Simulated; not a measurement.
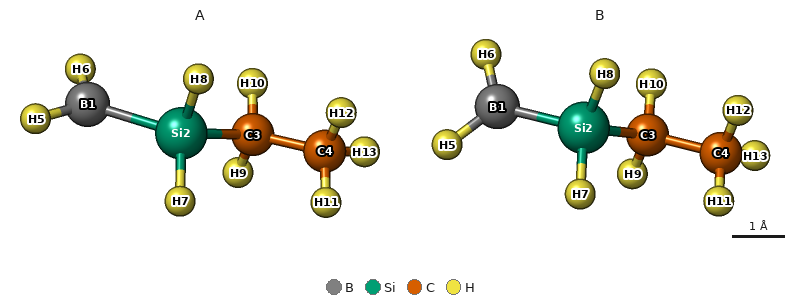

Two geometries of C₂H₉BSi (coarse preliminary run), drawn at one scale. One is the start of a relaxation, the other its converged end. Style: ball-and-stick. Shown from a free direction.

The calculation used an electronic-structure code, RKS PBE-D4/def2-SVP. Set-up: force threshold 0.03 eV/Å; at most 200 steps.

**Which of the two is the end point?**

Structure A is the relaxed one. The start comes from a force field. The atom that moves furthest after the best rigid fit is H5 (0.72 Å). Largest moves by element: H 0.72 Å, B 0.20 Å, Si 0.15 Å, C 0.11 Å. Among the contacts that change: B1–Si2 1.889 → 2.012 Å, C4–H13 0.989 → 1.110 Å, Si2–H8 1.433 → 1.521 Å, Si2–C3 1.842 → 1.905 Å. Bond angles that change, for instance: B1–Si2–C3 108.1° → 115.9°, B1–Si2–H8 110.2° → 103.1°, H11–C4–H13 113.7° → 107.2°. Among other motions, groups turn about B1–Si2 by about 35°. After 10 accepted moves (12 points after the start) the energy has fallen by 16.9 kcal/mol. The largest force component goes from 6.7 to 0.0052 eV/Å. The line search rejected the trial steps at points 9, 11 of the run, counted from 0. The forces were under the threshold at step 8 (counted from 0), but the run went on from there.

Cost: the run behind this (13 atoms in its input) needed 13 s of wall time on 4 threads of Arm Neoverse V2. Command: `dft run in.yaml --threads 4 --pin off --events-out ev --progress --plain --max-ram 10444MiB`. The host was shared, so the time is rough. The program was a development build.
